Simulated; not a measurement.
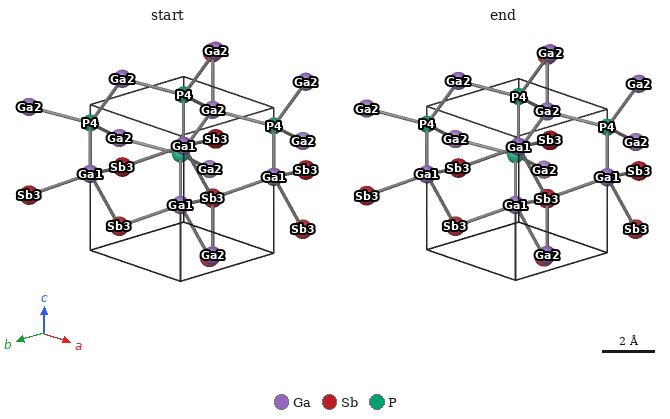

The structure of a crystal of Ga2SbP (a generated structure, set up in P3m1) before (left) and after (right) a relaxation, at one scale.

Style: ball-and-stick. Shown: the cell of the calculation, from a free direction.

Case: relaxed at 3 GPa.

Theory: DFT PBE, scalar-relativistic, plane waves, PAW. (plane-wave cutoff 420 eV; k-point mesh 12 × 12 × 6; occupations fermi dirac; smearing width 0.15 eV; target pressure 3 GPa; no spin polarisation; cell and atoms relaxed; force threshold 0.001 eV/Å; at most 60 steps)

**What changed between the two?**

The largest move relative to the cell is that of Sb3, 0.010 Å along −c. By element the largest moves are Sb 0.010 Å, P 0.006 Å, Ga 0.006 Å. Cell: a = b 4.131 → 4.060 Å (−1.7 %), c 6.840 → 6.742 Å (−1.4 %). Volume −4.8 %. Near-neighbour distances that change, for instance: Ga2–Sb3 2.693 → 2.646 Å, Ga2–P4 2.488 → 2.444 Å, Ga1–Sb3 2.604 → 2.568 Å, Ga1–P4 2.392 → 2.358 Å. The space group stays P3m1 (No. 156). The energy rises by 10.8 meV per atom in 4 accepted moves (5 points after the start). With the target pressure of 3 GPa, the enthalpy E + pV changes by −11.8 meV per atom. Largest force component: 0.0008 eV/Å at the start, 0.00027 eV/Å at the end. The pressure goes from 0.00 to 3.00 GPa. At 1 point the geometry stayed and the basis and grid were re-selected for the new cell (energy shift of 0.3 meV per atom at most each time). Cost: 68 s on 2 threads of Oxide Virtual Turin-like Processor (Zen 5) (shared host), peak memory 0.59 GiB.
